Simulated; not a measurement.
**CH₃AlFO₂ (SMILES [CH2][O][Al]([OH])[F]) (doublet): density, localisation and related maps**

```csv
atom,x (Å),y (Å),z (Å)
C,1.3500,-4.2808,1.2902
Al,1.1282,-1.4205,1.3225
F,2.2078,-0.1896,1.5669
O,1.7288,-2.9964,1.4262
O,-0.4995,-1.1344,0.9880
H,0.2906,-4.5221,1.1528
H,2.0970,-5.0428,1.5259
H,-0.9226,-0.2757,0.9131
```

Geometry: r2SCAN-D4/def2-SVP.

These are results of isolated molecule in a Gaussian basis; Kohn-Sham density functional theory, functional PBE0, not measurements.

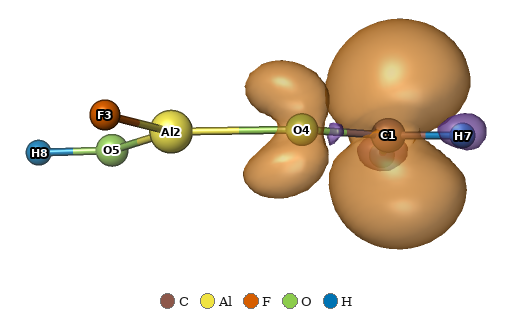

Figure 1. Isosurfaces of the spin density (α minus β) at +0.03 (orange) and −0.03 e/Å³ (purple), seen from one side.

Where is the unpaired spin?

Answer. The unpaired spin (1 electron) lies mostly on C1 (about 0.7) and O4 (about 0.1), in electrons by Hirshfeld's partition.

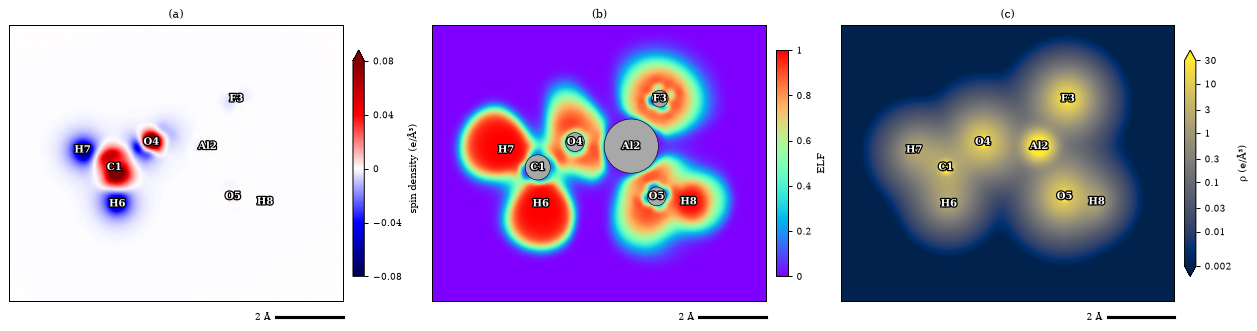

Figure 2. (a) spin density (α minus β); (b) ELF; (c) total electron density on the molecular plane. Grey discs cover the atomic cores in the ELF map.

What do the fields say about this system?

Answer. The plane passes through C, Al, F, O and H nuclei. C–O (1.35 Å): ρ is about 2.3 e/Å³ halfway, with its minimum of 1.9 e/Å³ about 0.5 Å from C; the ELF peaks at about 0.90 between the atoms; a shared but strongly polarised pair. Al–F (1.66 Å): ρ is about 0.91 e/Å³ halfway; the ELF peaks at about 0.85 in the valence shell of F, 0.5 Å from its nucleus, and is about 0.35 at the midpoint. Al–O (1.69 Å): ρ at the midpoint is about 0.91 e/Å³; the ELF peaks at about 0.90 in the valence shell of O, 0.7 Å from its nucleus, and is about 0.40 at the midpoint. O–H (0.96 Å): ρ at the midpoint is about 3.8 e/Å³; the ELF climbs to about 1 towards the hydrogen, as it does in any bond to H (an ordinary covalent bond to hydrogen). C–H (1.09 Å): the density is about 2 e/Å³ at the midpoint; the ELF climbs to about 1 towards the hydrogen (an ordinary covalent bond to hydrogen). The ELF also peaks beside O5, O4 and F3, away from the bonds: non-bonding electrons, paired or unpaired.

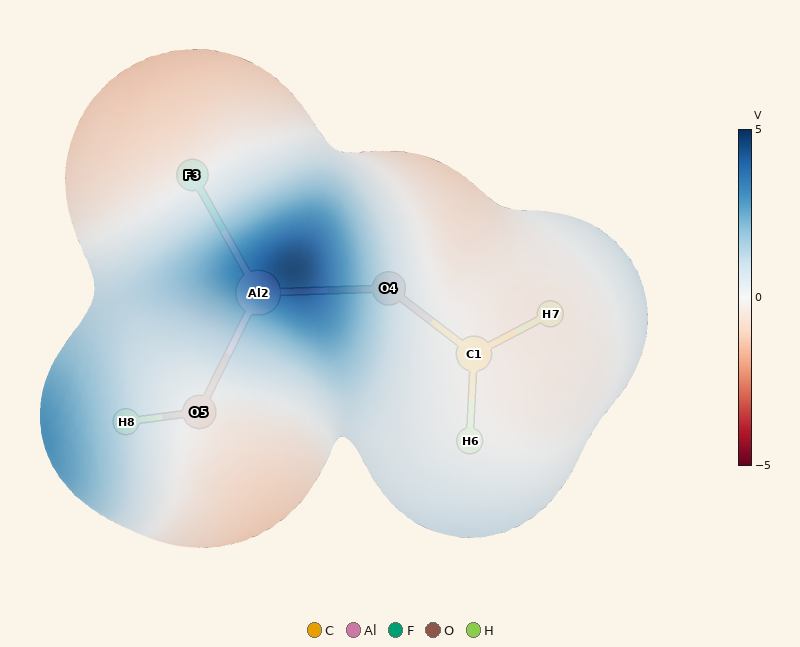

Figure 3. The molecular electrostatic potential painted on the density surface at 0.002 e/bohr³, seen at a tilt; the colour scale runs from red (negative) to blue (positive).

Where is the surface potential most negative and most positive?

Answer. The most negative region (about −1.2 V) lies over F3, the most positive (about +4.6 V) over Al2.

The run behind this (8 atoms in its input) needed 6 s (wall time) on 2 threads of Intel Xeon 6975P-C (Granite Rapids). Command: `dft run input.yaml --threads 2 --pin off --max-ram 4350MiB --events-out events.jsonl --progress --plain --runs-dir runs`. The host was shared with other jobs. The program was a development build.
